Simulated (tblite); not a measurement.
**Geometry relaxation, with input and output: C$_{4}$H$_{8}$P$_{2}$ (part 1 of 2)**

- system: C$_{4}$H$_{8}$P$_{2}$
- method: GFN2-xTB geometry optimisation, gas phase (tblite 0.8.0)

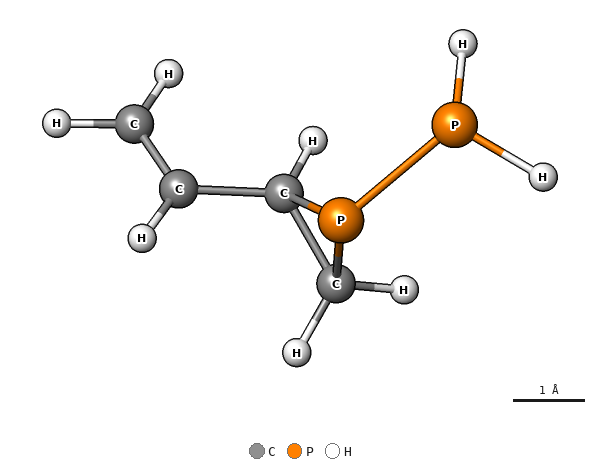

Figure 1. The structure as given in the input (ball-and-stick view, seen at a tilt).

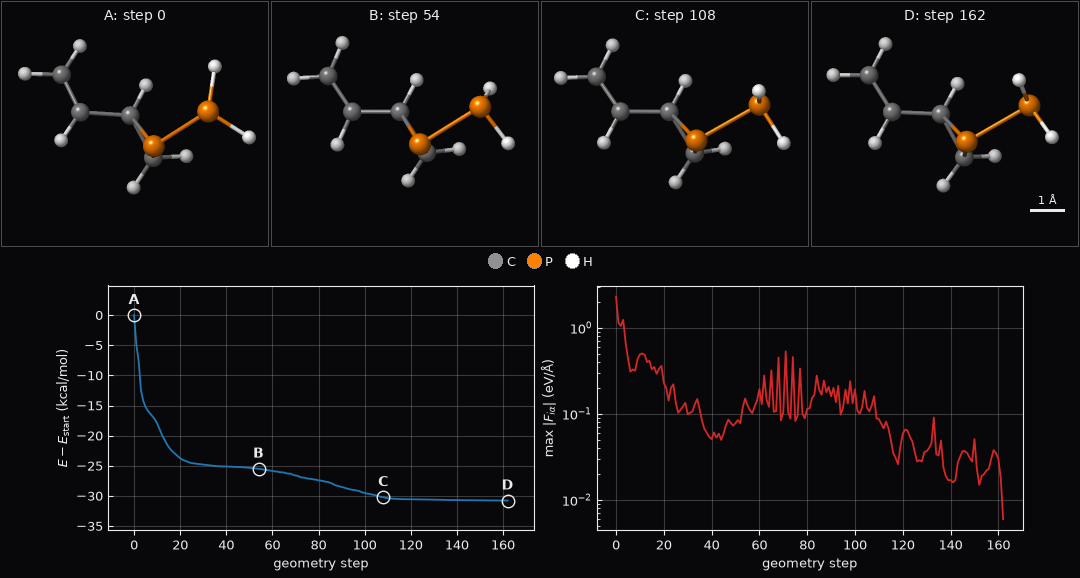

Figure 2. Frames of the relaxation (ball-and-stick view, seen at a tilt) above the curves, on which the letters mark them (steps are counted from 0).

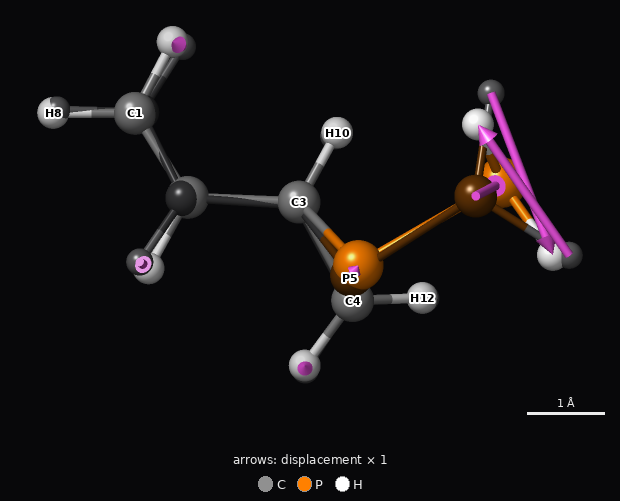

Figure 3. Start (faint) and end (solid) with the displacements as pink arrows, at true length (ball-and-stick view, seen at a tilt). The two geometries are laid on each other by the best rigid fit. Over 162 geometry steps the energy falls by 30.8 kcal/mol. The largest force component goes from 2.3 to 0.006 eV/Å. H13 moves most after the best rigid fit: 2.28 Å. Largest moves by element: H 2.28 Å, P 1.03 Å, C 0.11 Å. Among the contacts that change: P6–H14 1.459 → 1.394 Å, C4–H11 1.126 → 1.083 Å, C4–H12 1.125 → 1.083 Å, C2–C3 1.502 → 1.463 Å. Among the angles that change: C4–P5–P6 123.0° → 98.1°, P5–P6–H13 115.0° → 93.8°, H13–P6–H14 110.6° → 92.0°. (Atoms are counted from 1 in the order of the input.)

These pictures come from the run below.

### Input
```
{"job": {"kind": "relax", "xc": "GFN2-xTB", "basis": "xTB"}, "charge": 0, "multiplicity": 1}
C     -2.431400     0.214000    -0.884800
C     -1.576900     0.798900    -0.070000
C     -0.273200     0.097400     0.186100
C      0.402100     0.150600     1.499300
P      1.141700     1.293600     0.302700
P      2.839200     0.768600    -0.941100
H     -2.256100    -0.725600    -1.388700
H     -3.382900     0.757600    -1.042000
H     -1.787700     1.733600     0.420400
H     -0.180800    -0.853400    -0.352100
H     -0.122300     0.595500     2.390800
H      1.039600    -0.721300     1.812600
H      2.604500    -0.296200    -1.866600
H      3.983800     0.466100    -0.088600
```

The first line tells a small driver script what to run in tblite; the rest is the geometry in Å.

Launch command:
```bash
OMP_NUM_THREADS=1 python <driver script> task.json out
```

### The program's output
```
step      E/eV     max force
  0    -478.37211    2.582
  1    -478.58566    1.275
  2    -478.70420    1.085
  3    -478.91440    1.422
  4    -478.98950    0.945
  5    -479.03304    0.495
  6    -479.06040    0.385
  7    -479.08049    0.426
  8    -479.10017    0.374
  9    -479.12213    0.481
 10    -479.15112    0.592
 11    -479.18920    0.535
 12    -479.22964    0.545
 13    -479.26286    0.519
 14    -479.29275    0.527
 15    -479.32093    0.381
 16    -479.34153    0.382
 17    -479.35772    0.316
 18    -479.37211    0.381
 19    -479.38721    0.383
 20    -479.40230    0.310
 21    -479.41233    0.263
 22    -479.41902    0.203
 23    -479.42598    0.214
 24    -479.43221    0.227
 25    -479.43654    0.154
 26    -479.43916    0.128
 27    -479.44111    0.114
 28    -479.44312    0.146
 29    -479.44544    0.157
 30    -479.44756    0.125
 31    -479.44937    0.121
 32    -479.45134    0.113
 33    -479.45343    0.137
 34    -479.45535    0.150
 35    -479.45701    0.116
 36    -479.45839    0.098
 37    -479.45945    0.084
 38    -479.46020    0.070
 39    -479.46074    0.062
 40    -479.46124    0.072
 41    -479.46181    0.064
 42    -479.46244    0.060
 43    -479.46304    0.063
 44    -479.46364    0.056
 45    -479.46431    0.068
 46    -479.46515    0.078
 47    -479.46620    0.088
 48    -479.46743    0.096
 49    -479.46880    0.090
 50    -479.47036    0.090
 51    -479.47215    0.092
 52    -479.47405    0.086
 53    -479.47599    0.129
 54    -479.47675    0.168
 55    -479.47972    0.136
 56    -479.48220    0.111
 57    -479.48589    0.120
 58    -479.48762    0.142
 59    -479.49004    0.170
 60    -479.49285    0.221
 61    -479.49665    0.145
 62    -479.49700    0.379
 63    -479.50137    0.170
 64    -479.50301    0.140
 65    -479.50421    0.426
 66    -479.50986    0.122
 67    -479.51250    0.122
 68    -479.51228    0.568
 69    -479.52160    0.128
 70    -479.52593    0.131
 71    -479.52812    0.632
 72    -479.53711    0.126
 73    -479.54108    0.122
 74    -479.54152    0.579
 75    -479.54743    0.105
 76    -479.54922    0.115
 77    -479.55088    0.444
 78    -479.55451    0.131
 79    -479.55647    0.107
 80    -479.56105    0.121
 81    -479.56258    0.124
 82    -479.56604    0.157
 83    -479.57039    0.175
 84    -479.57192    0.303
 85    -479.57867    0.197
 86    -479.58384    0.168
 87    -479.59422    0.368
 88    -479.59913    0.246
 89    -479.60422    0.259
 90    -479.60838    0.199
 91    -479.61240    0.258
 92    -479.61795    0.166
 93    -479.62209    0.299
 94    -479.62680    0.137
 95    -479.62890    0.146
 96    -479.63173    0.203
 97    -479.63546    0.171
 98    -479.64055    0.277
 99    -479.64732    0.153
100    -479.65152    0.234
101    -479.65583    0.139
102    -479.65813    0.104
103    -479.66237    0.172
104    -479.66531    0.206
105    -479.66908    0.148
106    -479.67427    0.115
107    -479.67943    0.150
108    -479.68197    0.201
109    -479.68587    0.123
110    -479.68865    0.105
111    -479.69104    0.089
112    -479.69226    0.085
113    -479.69386    0.087
114    -479.69482    0.069
115    -479.69544    0.051
116    -479.69579    0.041
117    -479.69611    0.035
118    -479.69638    0.031
119    -479.69663    0.047
120    -479.69689    0.063
121    -479.69720    0.080
122    -479.69753    0.086
123    -479.69786    0.078
124    -479.69815    0.062
125    -479.69842    0.042
126    -479.69866    0.030
127    -479.69887    0.032
128    -479.69903    0.030
129    -479.69919    0.037
130    -479.69942    0.039
131    -479.69979    0.049
132    -479.70030    0.060
133    -479.70054    0.126
134    -479.70134    0.046
135    -479.70176    0.039
136    -479.70218    0.056
137    -479.70238    0.034
138    -479.70253    0.026
139    -479.70263    0.018
140    -479.70269    0.018
141    -479.70279    0.019
142    -479.70287    0.023
143    -479.70299    0.028
144    -479.70314    0.038
145    -479.70335    0.040
146    -479.70367    0.052
147    -479.70401    0.049
148    -479.70441    0.039
149    -479.70462    0.039
150    -479.70480    0.060
151    -479.70496    0.027
152    -479.70505    0.017
153    -479.70516    0.023
154    -479.70531    0.024
155    -479.70545    0.025
156    -479.70554    0.029
157    -479.70561    0.038
158    -479.70570    0.042
159    -479.70583    0.036
160    -479.70596    0.032
161    -479.70606    0.020
162    -479.70612    0.008
```

### Trajectory as extended XYZ (Å, eV, eV/Å), 16 of the 163 frames kept, from step=0 to step=162
```
14
Properties=species:S:1:pos:R:3:forces:R:3 step=0 energy=-478.37211
C    -2.4314    0.2140   -0.8848   -1.3970   0.9630  -0.1650
C    -1.5769    0.7989   -0.0700    1.1300  -1.4010   0.2390
C    -0.2732    0.0974    0.1861   -0.9180   0.1940  -0.4990
C     0.4021    0.1506    1.4993    0.4460  -1.0680   2.3080
P     1.1417    1.2936    0.3027    0.4880   1.0990  -0.5140
P     2.8392    0.7686   -0.9411    0.7160   0.8930  -0.4900
H    -2.2561   -0.7256   -1.3887   -0.0990   0.2530   0.1060
H    -3.3829    0.7576   -1.0420    0.5560  -0.7730  -0.2410
H    -1.7877    1.7336    0.4204    0.1620  -0.0190   0.0610
H    -0.1808   -0.8534   -0.3521    0.0810   0.4110  -0.0360
H    -0.1223    0.5955    2.3908    0.5260  -0.3380  -1.0330
H     1.0396   -0.7213    1.8126   -0.8140   0.6480  -0.3340
H     2.6045   -0.2962   -1.8666    0.2770  -0.2060   1.1970
H     3.9838    0.4661   -0.0886   -1.1540  -0.6550  -0.5990
14
Properties=species:S:1:pos:R:3:forces:R:3 step=11 energy=-479.18920
C    -2.4696    0.2167   -0.8676    0.1520   0.0740  -0.0730
C    -1.5551    0.7268   -0.0560    0.0970  -0.0660   0.3290
C    -0.2209    0.1336    0.1292   -0.0690  -0.0990   0.0080
C     0.4959    0.1469    1.4486    0.0310   0.2670  -0.3320
P     1.1298    1.4334    0.2578    0.0400   0.1360   0.1900
P     2.8300    0.8951   -0.9833    0.0810  -0.1540  -0.4540
H    -2.3090   -0.7050   -1.4120    0.0540   0.1790   0.0590
H    -3.3925    0.7263   -1.0607   -0.2110  -0.0280   0.0890
H    -1.7305    1.6423    0.5249    0.0030  -0.4000  -0.3560
H    -0.0133   -0.7595   -0.4617   -0.0780   0.2000  -0.1270
H     0.0073    0.6263    2.2737   -0.3050   0.1300   0.2850
H     1.0182   -0.7398    1.7540    0.3400  -0.1830  -0.1230
H     2.5273   -0.3656   -1.4813   -0.2970  -0.0340   0.0000
H     3.6816    0.3021   -0.0877    0.1620  -0.0210   0.5040
14
Properties=species:S:1:pos:R:3:forces:R:3 step=22 energy=-479.41902
C    -2.4538    0.1975   -0.8581   -0.0550   0.1090  -0.0650
C    -1.5303    0.6868   -0.0450   -0.0620  -0.0490   0.0150
C    -0.1506    0.2202    0.0313    0.0600   0.0260  -0.0860
C     0.5945    0.2206    1.3276    0.0760   0.0550   0.1140
P     1.1539    1.5761    0.1897   -0.1250   0.0800   0.0390
P     2.8131    0.7198   -0.9529   -0.0240   0.0510   0.1060
H    -2.2844   -0.6305   -1.5273    0.1270   0.0380   0.0430
H    -3.4318    0.6416   -0.9017   -0.1000  -0.0670   0.0420
H    -1.7635    1.5160    0.6076   -0.0580   0.0490   0.0520
H     0.0999   -0.5739   -0.6600   -0.0630  -0.1430  -0.1290
H     0.0383    0.5589    2.1929    0.0250   0.0620   0.0170
H     1.2572   -0.6063    1.5584   -0.0120   0.0060  -0.1200
H     2.1964   -0.5063   -1.1734    0.1130  -0.1430  -0.0050
H     3.4603    0.2590    0.1887    0.0980  -0.0730  -0.0230
14
Properties=species:S:1:pos:R:3:forces:R:3 step=32 energy=-479.45134
C    -2.4679    0.2119   -0.8555    0.0010   0.0120   0.0250
C    -1.5582    0.6989   -0.0269    0.0280  -0.0040  -0.0060
C    -0.1710    0.2441    0.0045    0.1070   0.0370  -0.0040
C     0.5946    0.2439    1.2938    0.0340  -0.0090   0.0380
P     1.1351    1.5971    0.1572    0.0680   0.0190  -0.0510
P     2.8206    0.6844   -0.9153    0.0710   0.0260   0.0550
H    -2.2238   -0.5760   -1.5479   -0.0380  -0.0120  -0.0400
H    -3.4792    0.5737   -0.8652   -0.0450  -0.0020  -0.0150
H    -1.7926    1.4964    0.6634   -0.0900   0.0080   0.0540
H     0.0647   -0.5488   -0.6993   -0.0660  -0.0350  -0.0270
H     0.0606    0.5646    2.1804    0.0240  -0.0200  -0.0290
H     1.2865   -0.5717    1.4699   -0.0630  -0.0250   0.0430
H     2.2461   -0.5675   -1.1074   -0.0120  -0.0830  -0.0180
H     3.4839    0.2286    0.2262   -0.0190   0.0870  -0.0250
14
Properties=species:S:1:pos:R:3:forces:R:3 step=43 energy=-479.46304
C    -2.4780    0.2199   -0.8537    0.0000  -0.0130   0.0360
C    -1.5733    0.7043   -0.0169    0.0220   0.0050   0.0120
C    -0.1750    0.2719   -0.0142    0.0000  -0.0590   0.0220
C     0.6059    0.2471    1.2688   -0.0170   0.0270  -0.0170
P     1.1617    1.5904    0.1271    0.0360   0.0010  -0.0210
P     2.8502    0.6516   -0.9206   -0.0380   0.0200   0.0030
H    -2.2228   -0.5350   -1.5797   -0.0290   0.0290  -0.0250
H    -3.5025    0.5450   -0.8315   -0.0190   0.0010  -0.0230
H    -1.8427    1.4552    0.7141    0.0230   0.0060   0.0010
H     0.0283   -0.5259   -0.7235    0.0310  -0.0110  -0.0250
H     0.0880    0.5918    2.1542   -0.0200  -0.0250   0.0270
H     1.2619   -0.5963    1.4522   -0.0230   0.0180  -0.0050
H     2.2997   -0.6220   -1.0543   -0.0090  -0.0320   0.0180
H     3.4978    0.2816    0.2559    0.0430   0.0320  -0.0040
```
